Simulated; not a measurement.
# Bands of 1T-PtSe₂ bilayer along high-symmetry lines in an electric field

1T-PtSe₂ bilayer, with a = 3.708 Å in the plane. A PBE calculation by the program (a plane-wave cutoff of 420 eV and 12 × 12 × 1 k-points). The field stands at right angles to the layer. Each panel has its zero at its own valence-band top.

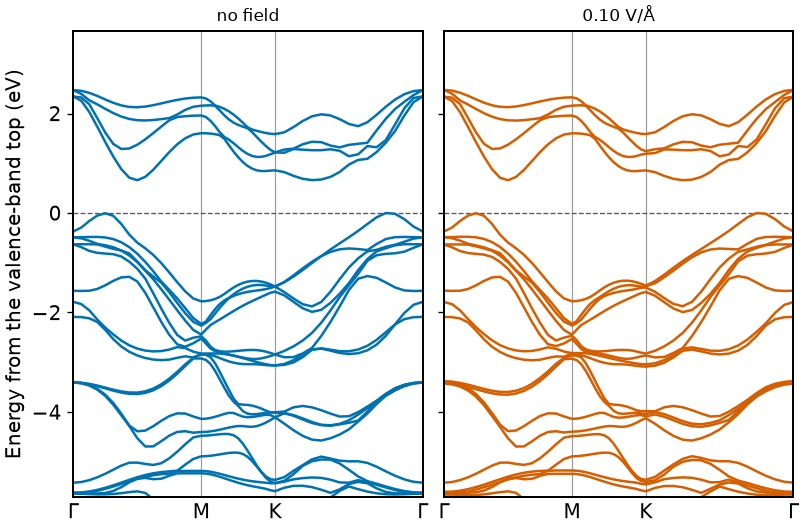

| field | gap on the path (eV) | smallest vertical gap (eV) | valence top | conduction bottom |
| --- | --- | --- | --- | --- |
| no field | 0.66 | 1.10 | between Γ and K (about 25 % of the way from Γ) | between Γ and M (about 50 % of the way from Γ) |
| 0.10 V/Å | 0.66 | 1.10 | between Γ and K (about 25 % of the way from Γ) | between Γ and M (about 50 % of the way from Γ) |

The gap on this path changes by less than 0.01 eV. Spin–orbit coupling is left out.

Wall times of the underlying runs (PBE-D3(BJ), PtSe2, 6 atoms, k-mesh 12×12×1, cutoff 420 eV), all on 4 threads of Arm Neoverse V1, shared host:

| run | wall time |
| --- | --- |
| SCF, bands and DOS | 39 s |
| SCF and bands | 28 s |
